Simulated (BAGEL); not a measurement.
**singlet [CH2Se]2+, step by step**

We compute a single-point energy (singlet [CH2Se]2+, HF/def2-SVP), then the energy (doublet CH2Se+, CASSCF(3,3)/def2-SVP) of CH2Se. 

The calculation is run with BAGEL 1.2.2.

9 further runs of the same task are left out: 2 that didn't finish, 7 set aside as unsound or not needed.

### Step 1. The structure to begin with

[CH2Se]2+: 4 atoms, total charge +2, spin state singlet. As SMILES of the parent species, `C=[Se]`. The shape is that of a PBE0-D4/def2-TZVP optimisation. That shape belongs to the parent species and isn't relaxed for this state.

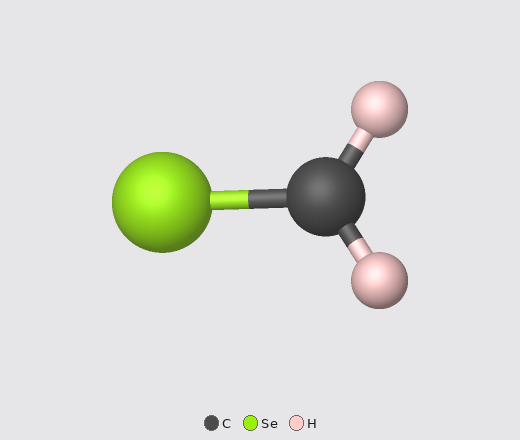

The structure, seen from a chosen angle (carbon dark grey, selenium green, hydrogen pink).

### Step 2. A single-point energy at HF/def2-SVP (density fitting with svp-jkfit) (run 1)

calc.json reads:

```json
{ "bagel" : [

{
  "title" : "molecule",
  "basis" : "svp",
  "df_basis" : "svp-jkfit",
  "angstrom" : "true",
  "geometry" : [
    { "atom" : "C", "xyz" : [   -0.129440,   -0.027430,   -0.068180 ] },
    { "atom" : "Se", "xyz" : [    1.384110,    0.293380,    0.729180 ] },
    { "atom" : "H", "xyz" : [   -0.586530,   -1.013730,   -0.053570 ] },
    { "atom" : "H", "xyz" : [   -0.668140,    0.747780,   -0.607410 ] }
  ]
},
{
  "title" : "hf",
  "charge" : 2
},
{
  "title" : "print",
  "file" : "orbitals.molden",
  "orbitals" : "true"
}

]}
```

Launch:

```bash
$ BAGEL_NUM_THREADS=1 BAGEL calc.json > calc.out
```

The program printed:

```text
* using 1 threads per process

  ===============================================================
  ===============================================================

  *** Geometry ***

  { "atom" : "C", "xyz" : [     -0.244606,     -0.051835,     -0.128842 ] },
  { "atom" : "Se", "xyz" : [      2.615589,      0.554408,      1.377950 ] },
  { "atom" : "H", "xyz" : [     -1.108381,     -1.915672,     -0.101233 ] },
  { "atom" : "H", "xyz" : [     -1.262602,      1.413099,     -1.147839 ] },

  Number of auxiliary basis functions:      377

  Since a DF basis is specified, we compute 2- and 3-index integrals:
    o Being stored without compression. Storage requirement is 0.009 GB

  Number of basis functions:       56
  Number of electrons      :       42

    * METHOD: MOLECULE                             0.11

  *** RHF ***

  === Nuclear Repulsion ===
    82.5950507339

      * DIIS with orbital gradients will be used.

  === RHF iteration (svp) ===
      0      -2437.43427033          0.01649998           0.03
      1      -2437.52599009          0.01242431           0.02
      2      -2437.55697373          0.00292230           0.02
      3      -2437.56321486          0.00168696           0.02
      4      -2437.56505603          0.00053198           0.03
      5      -2437.56536548          0.00016820           0.03
      6      -2437.56538881          0.00006023           0.03
      7      -2437.56539172          0.00002012           0.03
      8      -2437.56539207          0.00000623           0.03
      9      -2437.56539208          0.00000248           0.03
     10      -2437.56539209          0.00000093           0.02
     11      -2437.56539209          0.00000033           0.02
     12      -2437.56539209          0.00000013           0.02
     13      -2437.56539209          0.00000004           0.02
     14      -2437.56539209          0.00000001           0.02
     15      -2437.56539209          0.00000001           0.02
    * SCF iteration converged.

    * Permanent dipole moment:
           (    1.379254,     0.292354,     0.726618) a.u.

    * METHOD: HF                                   0.53

    * METHOD: PRINT                                0.01

  ===============================================================
```

It took 0.78 s on 1 thread of Arm Neoverse V1, shared host.

### Step 3. Doublet CH2Se+: a single-point energy at CASSCF(3,3)/def2-SVP (density fitting with svp-jkfit, 2 states averaged) (run 2)

job.json reads:

```json
{ "bagel": [

{
  "title": "molecule",
  "basis": "svp",
  "df_basis": "svp-jkfit",
  "angstrom": true,
  "geometry": [
    { "atom": "C", "xyz": [      -0.129440,      -0.027430,      -0.068180 ] },
    { "atom": "Se", "xyz": [       1.384110,       0.293380,       0.729180 ] },
    { "atom": "H", "xyz": [      -0.586530,      -1.013730,      -0.053570 ] },
    { "atom": "H", "xyz": [      -0.668140,       0.747780,      -0.607410 ] }
  ]
},

{
  "title": "hf",
  "charge": 2
},

{
  "title": "casscf",
  "nstate": 2,
  "nact": 3,
  "nclosed": 19,
  "charge": 1,
  "nspin": 1,
  "active": [20, 21, 22],
  "maxiter": 200,
  "natocc": true
},

{
  "title": "print",
  "file": "orbitals.molden",
  "orbitals": true
}

]}
```

Launch:

```bash
$ BAGEL_NUM_THREADS=1 BAGEL job.json > job.out
```

The program printed:

```text
* using 1 threads per process

  ===============================================================
  ===============================================================

  *** Geometry ***

  { "atom" : "C", "xyz" : [     -0.244606,     -0.051835,     -0.128842 ] },
  { "atom" : "Se", "xyz" : [      2.615589,      0.554408,      1.377950 ] },
  { "atom" : "H", "xyz" : [     -1.108381,     -1.915672,     -0.101233 ] },
  { "atom" : "H", "xyz" : [     -1.262602,      1.413099,     -1.147839 ] },

  Number of auxiliary basis functions:      377

  Since a DF basis is specified, we compute 2- and 3-index integrals:
    o Being stored without compression. Storage requirement is 0.009 GB

  Number of basis functions:       56
  Number of electrons      :       42

    * METHOD: MOLECULE                             0.11

  *** RHF ***

  === Nuclear Repulsion ===
    82.5950507339

      * DIIS with orbital gradients will be used.

  === RHF iteration (svp) ===
      0      -2437.43427033          0.01649998           0.03
      1      -2437.52599009          0.01242431           0.02
      2      -2437.55697373          0.00292230           0.03
      3      -2437.56321486          0.00168696           0.03
      4      -2437.56505603          0.00053198           0.03
      5      -2437.56536548          0.00016820           0.03
      6      -2437.56538881          0.00006023           0.03
      7      -2437.56539172          0.00002012           0.03
      8      -2437.56539207          0.00000623           0.02
      9      -2437.56539208          0.00000248           0.02
     10      -2437.56539209          0.00000093           0.02
     11      -2437.56539209          0.00000033           0.02
     12      -2437.56539209          0.00000013           0.02
     13      -2437.56539209          0.00000004           0.03
     14      -2437.56539209          0.00000001           0.02
     15      -2437.56539209          0.00000001           0.03
    * SCF iteration converged.

    * Permanent dipole moment:
           (    1.379254,     0.292354,     0.726618) a.u.

    * METHOD: HF                                   0.53

  ---------------------------
      CASSCF calculation
  ---------------------------

    ==== Active orbitals : =====
         Orbital 20
         Orbital 21
         Orbital 22
    ============================

    * nstate   :      2
    * nclosed  :     19
    * nact     :      3
    * nvirt    :     34
  === CASSCF iteration (svp) ===

    * Using the second-order algorithm

      0  0     -2438.21258623     1.44e-02      0.01
      0  1     -2438.13174836     0.00e+00      0.01

      1  0     -2438.23584712     4.34e-04      0.13
      1  1     -2438.14594302     0.00e+00      0.13

      2  0     -2438.23615851     1.16e-04      0.12
      2  1     -2438.14570749     0.00e+00      0.12

      3  0     -2438.23620859     4.98e-05      0.13
      3  1     -2438.14566042     0.00e+00      0.13

      4  0     -2438.23622799     2.26e-05      0.13
      4  1     -2438.14564161     0.00e+00      0.13

      5  0     -2438.23623657     1.03e-05      0.12
      5  1     -2438.14563316     0.00e+00      0.12

      6  0     -2438.23624046     4.72e-06      0.12
      6  1     -2438.14562929     0.00e+00      0.12

      7  0     -2438.23624224     2.16e-06      0.13
      7  1     -2438.14562752     0.00e+00      0.13

      8  0     -2438.23624305     9.87e-07      0.12
      8  1     -2438.14562671     0.00e+00      0.12

      9  0     -2438.23624342     4.52e-07      0.12
      9  1     -2438.14562634     0.00e+00      0.12

     10  0     -2438.23624359     2.07e-07      0.12
     10  1     -2438.14562617     0.00e+00      0.12

     11  0     -2438.23624367     9.45e-08      0.11
     11  1     -2438.14562610     0.00e+00      0.11

     12  0     -2438.23624370     4.32e-08      0.10
     12  1     -2438.14562606     0.00e+00      0.10

     13  0     -2438.23624372     1.98e-08      0.10
     13  1     -2438.14562604     0.00e+00      0.10

     14  0     -2438.23624373     9.05e-09      0.10
     14  1     -2438.14562604     0.00e+00      0.10

    * Second-order optimization converged. *

     guess   0:   closed 1..                  open .1.
     guess   1:   closed .1.                  open 1..

  === FCI iteration ===

      0  0     -2438.20248197     4.33e-02      0.00
      0  1     -2438.13859723     9.09e-03      0.00

      1  0     -2438.23131161     1.24e-02      0.00
      1  1     -2438.14414180     5.60e-03      0.00

      2  0     -2438.23620088     9.16e-04      0.00
      2  1     -2438.14550926     1.84e-03      0.00

      3  0 *   -2438.23624373     3.62e-16      0.00
      3  1 *   -2438.14562604     2.39e-15      0.00

     * ci vector, state   0, <S^2> = 0.7500
       2a.    -0.9640510591
       .a2    -0.2224131842
       baa     0.1098130999
       aba     0.0939549536

     * ci vector, state   1, <S^2> = 0.7500
       a2.    -0.9589543303
       2.a     0.2271000197
       .2a    -0.1245287460
       a.2     0.1154329455

    * METHOD: CASSCF                               1.74

    * METHOD: PRINT                                0.01

  ===============================================================
```

It took 2.5 s on 1 thread of Arm Neoverse V1, shared host.

### Step 4. Results

| quantity | value |
| --- | --- |
| run 1, HF/def2-SVP: total energy | -2437.56539 Eh |
| run 1, HF/def2-SVP: HOMO energy | -26.53 eV |
| run 1, HF/def2-SVP: LUMO energy | -16.71 eV |
| run 1, HF/def2-SVP: HOMO–LUMO gap | 9.82 eV |
| doublet CH2Se+: energy of the lowest of 2 roots | -2438.23624 Eh |
| doublet CH2Se+: lowest excitation energy within this active space | 2.47 eV |

What this shows: The orbitals (doublet CH2Se+) are averaged over several states, so each root lies above its own optimum (it can stand above Hartree-Fock), and forces and dipoles share that bias.
